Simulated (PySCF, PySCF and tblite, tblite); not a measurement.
# 2-vinyl-1,3-dioxolane (C₅H₈O₂): a scan of pseudorotation

How do energy and shieldings of 2-vinyl-1,3-dioxolane (C₅H₈O₂) (`C=CC1OCCO1`) change along pseudorotation?

Programs: PySCF 2.14.0 with density-fitted response routines of our own, and tblite 0.8.0. All values are computed, except where a source is named. Atoms count from 0 throughout.

## 1. The starting structure

15 atoms, charge 0, multiplicity 1; geometry from: force field or distance geometry start.

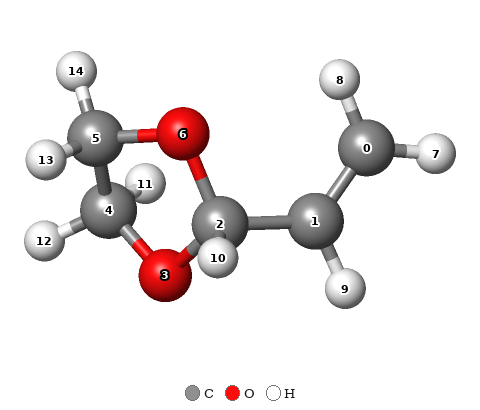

The starting geometry (carbon grey, oxygen red, hydrogen white), atoms numbered.

## 2. GFN2-xTB relaxation, start minimum

Job settings and geometry (Å):

```
{"job": {"xc": "GFN2-xTB", "basis": "xTB", "kind": "relax"}, "charge": 0, "multiplicity": 1}
C      2.126200     1.030400    -0.394000
C      1.675300    -0.083300     0.189200
C      0.357500    -0.304400     0.860700
O     -0.280800    -1.428100     0.237100
C     -1.349000    -0.882100    -0.512300
C     -1.743800     0.338100     0.265700
O     -0.491200     0.855500     0.726800
H      3.110700     1.082400    -0.837500
H      1.506500     1.923200    -0.439700
H      2.335000    -0.953600     0.224400
H      0.489000    -0.520000     1.919400
H     -0.962700    -0.617800    -1.507100
H     -2.165100    -1.601300    -0.623200
H     -2.337200     0.073500     1.141400
H     -2.274600     1.095500    -0.322000
```

Started as:

```
$ OMP_NUM_THREADS=1 python ens_run.py task.json out
```

The driver reads the study from task.json and runs its stages one after another.

The program printed:

```text
step      E/eV     max force
  0    -622.40766    1.478
  1    -622.47522    0.828
  2    -622.49018    0.532
  3    -622.49969    0.224
  4    -622.50785    0.206
  5    -622.51077    0.164
  6    -622.51377    0.105
  7    -622.51555    0.106
  8    -622.51718    0.106
  9    -622.51824    0.085
 10    -622.51887    0.055
 11    -622.51930    0.054
 12    -622.51982    0.061
 13    -622.52052    0.075
 14    -622.52127    0.082
 15    -622.52196    0.079
 16    -622.52269    0.065
 17    -622.52361    0.090
 18    -622.52473    0.106
 19    -622.52578    0.077
 20    -622.52658    0.078
 21    -622.52724    0.075
 22    -622.52786    0.078
 23    -622.52835    0.056
 24    -622.52869    0.049
 25    -622.52895    0.044
 26    -622.52923    0.048
 27    -622.52946    0.042
 28    -622.52961    0.025
 29    -622.52970    0.026
 30    -622.52980    0.029
 31    -622.52993    0.036
 32    -622.53008    0.030
 33    -622.53021    0.033
 34    -622.53034    0.032
 35    -622.53052    0.034
 36    -622.53076    0.038
 37    -622.53105    0.033
 38    -622.53129    0.036
 39    -622.53148    0.038
 40    -622.53166    0.041
 41    -622.53187    0.043
 42    -622.53216    0.046
 43    -622.53261    0.060
 44    -622.53333    0.071
 45    -622.53454    0.109
 46    -622.53646    0.166
 47    -622.53915    0.180
 48    -622.53437    0.406
 49    -622.54398    0.293
 50    -622.54718    0.100
 51    -622.54933    0.116
 52    -622.55145    0.171
 53    -622.55309    0.130
 54    -622.55485    0.086
 55    -622.55708    0.093
 56    -622.55891    0.092
 57    -622.55991    0.081
 58    -622.56067    0.071
 59    -622.56136    0.079
 60    -622.56193    0.057
 61    -622.56252    0.055
 62    -622.56295    0.048
 63    -622.56334    0.052
 64    -622.56368    0.039
 65    -622.56402    0.035
 66    -622.56435    0.043
 67    -622.56465    0.043
 68    -622.56494    0.041
 69    -622.56519    0.038
 70    -622.56539    0.028
 71    -622.56556    0.034
 72    -622.56573    0.030
 73    -622.56590    0.024
 74    -622.56602    0.021
 75    -622.56612    0.023
 76    -622.56622    0.024
 77    -622.56632    0.023
 78    -622.56644    0.021
 79    -622.56656    0.023
 80    -622.56668    0.023
 81    -622.56678    0.020
 82    -622.56684    0.015
 83    -622.56688    0.015
 84    -622.56690    0.012
 85    -622.56692    0.008
 86    -622.56693    0.008
 87    -622.56694    0.008
 88    -622.56695    0.008
 89    -622.56696    0.009
 90    -622.56699    0.012
 91    -622.56701    0.014
 92    -622.56705    0.016
 93    -622.56709    0.020
 94    -622.56717    0.025
 95    -622.56729    0.031
 96    -622.56745    0.035
 97    -622.56766    0.032
 98    -622.56789    0.039
 99    -622.56811    0.034
100    -622.56828    0.026
101    -622.56837    0.016
102    -622.56841    0.015
103    -622.56843    0.014
104    -622.56844    0.010
105    -622.56846    0.006
106    -622.56846    0.004
107    -622.56846    0.004
108    -622.56846    0.002
```

The energy fell by 0.161 eV, and the atoms moved 0.49 Å (root mean square).

## 3. Relaxed scan, pseudorotation

Job settings and geometry (Å):

```
{"job": {"xc": "GFN2-xTB", "basis": "xTB", "coordinate": [["phase", [2, 3, 4, 5, 6], 1]], "kind": "drive"}, "charge": 0, "multiplicity": 1}
C      1.836579     1.152063    -0.297043
C      1.541277    -0.083050     0.055867
C      0.394349    -0.447981     0.972325
O     -0.335888    -1.544054     0.472692
C     -1.295348    -0.995055    -0.403750
C     -1.495182     0.447938     0.111043
O     -0.537599     0.589310     1.141702
H      2.662554     1.377131    -0.949655
H      1.261534     1.985880     0.070696
H      2.101619    -0.938286    -0.294029
H      0.784945    -0.727199     1.961015
H     -0.922251    -0.995745    -1.436102
H     -2.196691    -1.605375    -0.339606
H     -2.482818     0.610114     0.547931
H     -1.321496     1.182300    -0.684047
```

The program printed:

```text
point  coordinate     E/eV
  0    -72.000     -622.56697
  1    -54.100     -622.55881
  2    -36.100     -622.54820
  3    -18.100     -622.53649
  4     -0.100     -622.52720
  5     18.000     -622.52128
  6     36.000     -622.51911
  7     54.000     -622.51974
  8     72.000     -622.52212
  9     90.000     -622.52198
 10    108.000     -622.52163
 11    126.000     -622.52145
 12    144.000     -622.52342
 13    162.000     -622.52836
 14    180.100     -622.53559
 15    198.100     -622.54442
 16    216.000     -622.55137
 17    234.000     -622.55679
 18    252.000     -622.56212
 19    270.000     -622.56736
```

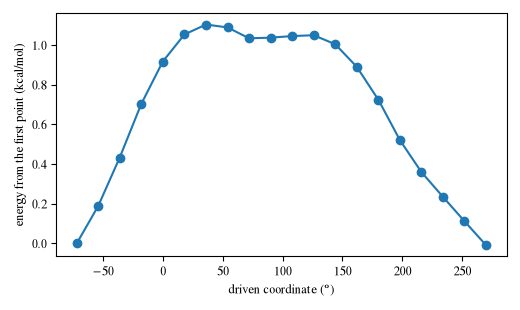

Energy along the scan.

## 4. Shieldings, coordinate held at 359.9: PBE0/pcSseg-1

Job settings and geometry (Å):

```
{"job": {"kind": "nmr", "xc": "PBE0", "basis": "pcSseg-1", "every": 2, "pop": false}, "charge": 0, "multiplicity": 1}
C      2.126648     1.063249    -0.330389
C      1.725075    -0.087014     0.172230
C      0.373385    -0.310147     0.803257
O     -0.287681    -1.419341     0.213880
C     -1.386038    -0.919142    -0.515136
C     -1.722599     0.369209     0.236635
O     -0.455886     0.817992     0.663234
H      3.100032     1.178357    -0.775853
H      1.490899     1.931714    -0.299257
H      2.336104    -0.977740     0.152229
H      0.511796    -0.555560     1.874733
H     -1.093786    -0.706673    -1.552802
H     -2.180130    -1.664926    -0.495682
H     -2.365566     0.157829     1.102389
H     -2.172042     1.143491    -0.384101
```

The program printed:

```text
coarse grid: 12568 points
cycle   1  E = -345.1454321346  dE =  1.088e+00  |g| = 7.396e-01  |ddm| = 3.399e+00
cycle   2  E = -345.0631076737  dE =  8.232e-02  |g| = 1.018e+00  |ddm| = 1.277e+00
cycle   3  E = -345.2447989548  dE = -1.817e-01  |g| = 8.340e-02  |ddm| = 8.068e-01
cycle   4  E = -345.2460000636  dE = -1.201e-03  |g| = 3.189e-02  |ddm| = 7.822e-02
cycle   5  E = -345.2462290442  dE = -2.290e-04  |g| = 9.751e-03  |ddm| = 3.054e-02
cycle   6  E = -345.2462469384  dE = -1.789e-05  |g| = 4.392e-03  |ddm| = 9.429e-03
cycle   7  E = -345.2462516802  dE = -4.742e-06  |g| = 4.260e-04  |ddm| = 3.591e-03
final grid: 121432 points
cycle   8  E = -345.3108070389  dE = -2.358e-05  |g| = 1.395e-02  |ddm| = 2.458e-02
cycle   9  E = -345.3107722666  dE =  3.477e-05  |g| = 1.995e-02  |ddm| = 2.049e-02
cycle  10  E = -345.3108420655  dE = -6.980e-05  |g| = 1.134e-03  |ddm| = 1.264e-02
cycle  11  E = -345.3108423532  dE = -2.877e-07  |g| = 1.388e-04  |ddm| = 1.057e-03
cycle  12  E = -345.3108423563  dE = -3.100e-09  |g| = 6.750e-05  |ddm| = 1.391e-04
cycle  13  E = -345.3108423571  dE = -8.413e-10  |g| = 2.630e-05  |ddm| = 6.791e-05
converged SCF energy = -345.3108423571

GIAO shielding tensors (ppm)
atom      isotropic    diamagn.    paramagn.     s11        s22        s33       span
  0 C       64.897     254.162    -189.265    -50.009     68.057    176.643    226.652
  1 C       41.354     258.204    -216.850    -75.212     55.534    143.739    218.951
  2 C       77.800     243.156    -165.356     43.583     82.572    107.245     63.661
  3 O      254.784     399.242    -144.458    159.154    263.128    342.071    182.917
  4 C      119.739     247.432    -127.693     85.718    110.905    162.594     76.876
  5 C      116.361     246.309    -129.947     78.594    108.407    162.084     83.491
  6 O      265.952     399.743    -133.791    178.537    279.224    340.094    161.557
  7 H       26.197      28.482      -2.285     23.738     25.515     29.337      5.600
  8 H       25.859      32.041      -6.182     22.630     24.071     30.876      8.246
  9 H       25.519      31.033      -5.515     23.191     25.288     28.077      4.887
 10 H       25.775      29.693      -3.918     22.582     23.844     30.900      8.318
 11 H       27.805      30.808      -3.003     23.570     25.619     34.226     10.657
 12 H       27.642      28.797      -1.155     23.765     25.670     33.491      9.725
 13 H       27.645      29.165      -1.520     22.719     25.547     34.669     11.950
 14 H       27.487      29.441      -1.954     23.648     25.671     33.144      9.496
```

Wall time 11 s (1 thread of Intel Xeon 6975P-C, shared host); peak memory 0.72 GiB.

This run: HOMO -7.40 eV, LUMO 0.27 eV; dipole 1.37 D.

## 5. Shieldings, coordinate held at 72: PBE0/pcSseg-1

Job settings and geometry (Å):

```
{"job": {"kind": "nmr", "xc": "PBE0", "basis": "pcSseg-1", "every": 2, "pop": false}, "charge": 0, "multiplicity": 1}
C      2.338000     1.137836    -0.079464
C      1.816923    -0.050861     0.149498
C      0.377476    -0.279132     0.501381
O     -0.174356    -1.289111    -0.320844
C     -1.558156    -1.029246    -0.432313
C     -1.733187     0.381942     0.170935
O     -0.415962     0.858568     0.310764
H      3.378868     1.259537    -0.325528
H      1.733485     2.026667    -0.025499
H      2.391345    -0.963430     0.093328
H      0.305665    -0.609799     1.565740
H     -1.829248    -1.070474    -1.490455
H     -2.132406    -1.781014     0.121689
H     -2.227065     0.327872     1.151275
H     -2.277159     1.068933    -0.477023
```

The program printed:

```text
coarse grid: 12568 points
cycle   1  E = -345.1429234387  dE =  1.098e+00  |g| = 7.455e-01  |ddm| = 3.393e+00
cycle   2  E = -345.0524004899  dE =  9.052e-02  |g| = 1.042e+00  |ddm| = 1.335e+00
cycle   3  E = -345.2440250687  dE = -1.916e-01  |g| = 8.013e-02  |ddm| = 8.511e-01
cycle   4  E = -345.2451266840  dE = -1.102e-03  |g| = 3.082e-02  |ddm| = 7.373e-02
cycle   5  E = -345.2453392927  dE = -2.126e-04  |g| = 9.430e-03  |ddm| = 2.919e-02
cycle   6  E = -345.2453557730  dE = -1.648e-05  |g| = 4.290e-03  |ddm| = 9.059e-03
cycle   7  E = -345.2453602244  dE = -4.451e-06  |g| = 3.970e-04  |ddm| = 3.476e-03
final grid: 121432 points
cycle   8  E = -345.3099451530  dE = -2.334e-05  |g| = 1.368e-02  |ddm| = 2.428e-02
cycle   9  E = -345.3099128589  dE =  3.229e-05  |g| = 1.942e-02  |ddm| = 1.997e-02
cycle  10  E = -345.3099789368  dE = -6.608e-05  |g| = 1.182e-03  |ddm| = 1.222e-02
cycle  11  E = -345.3099792573  dE = -3.206e-07  |g| = 1.158e-04  |ddm| = 1.128e-03
cycle  12  E = -345.3099792600  dE = -2.618e-09  |g| = 3.874e-05  |ddm| = 1.154e-04
cycle  13  E = -345.3099792601  dE = -1.858e-10  |g| = 2.417e-05  |ddm| = 4.357e-05
converged SCF energy = -345.3099792601

GIAO shielding tensors (ppm)
atom      isotropic    diamagn.    paramagn.     s11        s22        s33       span
  0 C       64.365     253.745    -189.380    -50.295     68.199    175.191    225.486
  1 C       44.744     256.942    -212.198    -75.094     58.961    150.365    225.459
  2 C       78.556     243.855    -165.299     40.383     89.171    106.114     65.731
  3 O      248.876     400.238    -151.361    144.185    262.842    339.602    195.417
  4 C      119.585     245.743    -126.158     83.368    106.926    168.461     85.094
  5 C      118.442     246.193    -127.751     79.220    106.243    169.864     90.644
  6 O      248.865     400.371    -151.506    167.866    260.821    317.909    150.043
  7 H       26.159      28.019      -1.860     23.727     25.390     29.360      5.633
  8 H       25.786      31.886      -6.100     22.627     23.907     30.823      8.196
  9 H       25.405      30.500      -5.095     23.103     24.915     28.197      5.093
 10 H       26.213      30.446      -4.233     22.689     24.565     31.384      8.695
 11 H       27.551      29.413      -1.862     23.342     25.429     33.883     10.541
 12 H       27.664      28.858      -1.194     23.531     25.711     33.749     10.218
 13 H       27.619      29.448      -1.828     22.959     25.973     33.926     10.967
 14 H       27.418      29.365      -1.947     23.610     25.395     33.248      9.638
```

Wall time 11 s (1 thread of Intel Xeon 6975P-C, shared host); peak memory 0.75 GiB.

In short: HOMO -7.51 eV, LUMO 0.24 eV; dipole 1.50 D.

## 6. Shieldings, coordinate held at 144: PBE0/pcSseg-1

Job settings and geometry (Å):

```
{"job": {"kind": "nmr", "xc": "PBE0", "basis": "pcSseg-1", "every": 2, "pop": false}, "charge": 0, "multiplicity": 1}
C      2.223374     1.190048    -0.021019
C      1.793028    -0.052315     0.066652
C      0.410347    -0.428198     0.521726
O     -0.198601    -1.241786    -0.450302
C     -1.582466    -1.023261    -0.324456
C     -1.658883     0.457015     0.069918
O     -0.430835     0.689901     0.730395
H      3.221095     1.422546    -0.350512
H      1.585201     2.015823     0.243634
H      2.401429    -0.904414    -0.198243
H      0.481844    -0.983237     1.484266
H     -2.055238    -1.254460    -1.277311
H     -2.001410    -1.658384     0.469107
H     -2.482647     0.678329     0.752317
H     -1.725855     1.103199    -0.814364
```

The program printed:

```text
coarse grid: 12568 points
cycle   1  E = -345.1443273125  dE =  1.094e+00  |g| = 7.425e-01  |ddm| = 3.399e+00
cycle   2  E = -345.0583690971  dE =  8.596e-02  |g| = 1.029e+00  |ddm| = 1.307e+00
cycle   3  E = -345.2446229726  dE = -1.863e-01  |g| = 8.137e-02  |ddm| = 8.309e-01
cycle   4  E = -345.2457516351  dE = -1.129e-03  |g| = 3.164e-02  |ddm| = 7.597e-02
cycle   5  E = -345.2459744886  dE = -2.229e-04  |g| = 1.007e-02  |ddm| = 3.084e-02
cycle   6  E = -345.2459937381  dE = -1.925e-05  |g| = 4.390e-03  |ddm| = 9.632e-03
cycle   7  E = -345.2459983483  dE = -4.610e-06  |g| = 3.956e-04  |ddm| = 3.534e-03
final grid: 121432 points
cycle   8  E = -345.3107009145  dE = -2.326e-05  |g| = 1.395e-02  |ddm| = 2.528e-02
cycle   9  E = -345.3106668764  dE =  3.404e-05  |g| = 1.988e-02  |ddm| = 2.039e-02
cycle  10  E = -345.3107359822  dE = -6.911e-05  |g| = 1.153e-03  |ddm| = 1.235e-02
cycle  11  E = -345.3107362860  dE = -3.038e-07  |g| = 1.257e-04  |ddm| = 1.082e-03
cycle  12  E = -345.3107362888  dE = -2.809e-09  |g| = 5.492e-05  |ddm| = 1.352e-04
cycle  13  E = -345.3107362892  dE = -4.276e-10  |g| = 2.528e-05  |ddm| = 5.328e-05
converged SCF energy = -345.3107362892

GIAO shielding tensors (ppm)
atom      isotropic    diamagn.    paramagn.     s11        s22        s33       span
  0 C       65.131     253.809    -188.678    -49.748     68.617    176.525    226.274
  1 C       43.464     257.943    -214.479    -75.684     57.516    148.560    224.244
  2 C       77.302     242.497    -165.194     41.974     84.186    105.747     63.773
  3 O      240.394     399.765    -159.370    160.094    250.254    310.835    150.740
  4 C      117.158     247.552    -130.394     77.744    107.868    165.863     88.120
  5 C      118.301     245.601    -127.300     84.983    105.650    164.271     79.289
  6 O      269.827     400.061    -130.233    165.822    288.917    354.743    188.921
  7 H       26.193      28.260      -2.066     23.721     25.438     29.421      5.700
  8 H       25.685      31.974      -6.289     22.535     23.749     30.772      8.237
  9 H       25.465      30.717      -5.252     23.163     25.083     28.148      4.985
 10 H       25.945      29.990      -4.045     22.368     24.116     31.352      8.984
 11 H       27.443      29.076      -1.633     23.885     25.368     33.078      9.193
 12 H       27.697      29.412      -1.716     22.623     26.132     34.335     11.712
 13 H       27.522      28.815      -1.292     23.773     25.454     33.340      9.568
 14 H       27.654      30.294      -2.641     22.694     25.825     34.442     11.748
```

Wall time 11 s (1 thread of Intel Xeon 6975P-C, shared host); peak memory 0.75 GiB.

Key values: HOMO -7.41 eV, LUMO 0.29 eV; dipole 1.43 D.

[end of part 1 of 4]
